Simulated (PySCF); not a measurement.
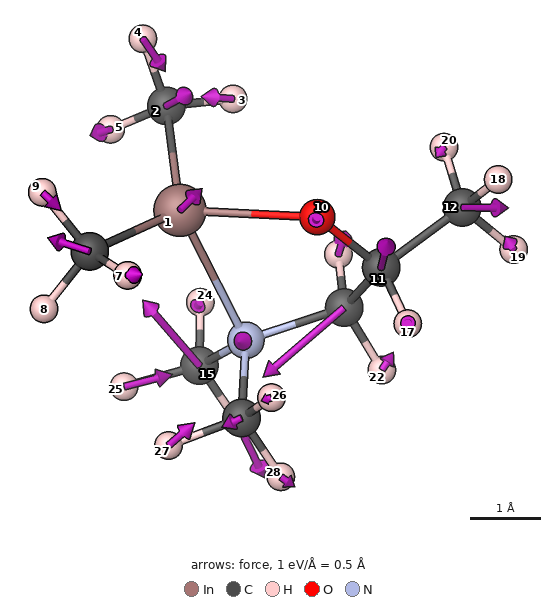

Starting geometry of C$_{7}$H$_{18}$InNO with the computed forces as purple arrows. Style: ball-and-stick. Shown from a free direction.

The start comes from GFN2-xTB. Its atoms were then displaced at random by about 0.03 Å.

Method: PySCF, PBE0-D3(BJ)/def2-SVP geometry optimisation, gas phase. 

Question: Is this structure relaxed? If not, where do the atoms go?

Answer: It isn't relaxed: the largest force vector, on a C atom, is 3.14 eV/Å. The final displacements have little in common with the starting forces (cosine between the two patterns 0.10). The energy falls by 15.8 kcal/mol in 26 geometry steps. The atom that moves furthest after the best rigid fit is an H atom (0.78 Å). By element the largest moves are H 0.78 Å, O 0.68 Å, C 0.50 Å, In 0.19 Å, N 0.08 Å. Among the contacts that change: C–In 2.275 → 2.163 Å, C–H 1.047 → 1.107 Å, C–H 1.150 → 1.100 Å, C–C 1.491 → 1.536 Å. Among the angles between lasting bonds that change: C–In–N 112.9° → 103.8°, H–C–H 114.1° → 108.1°, N–C–H 104.3° → 109.9°. Among other motions, torsion angles change about C–In by about 25°. Cost: 15 min on 2 threads of Intel(R) Xeon(R) Platinum 8259CL CPU @ 2.50GHz, with other jobs on the host.
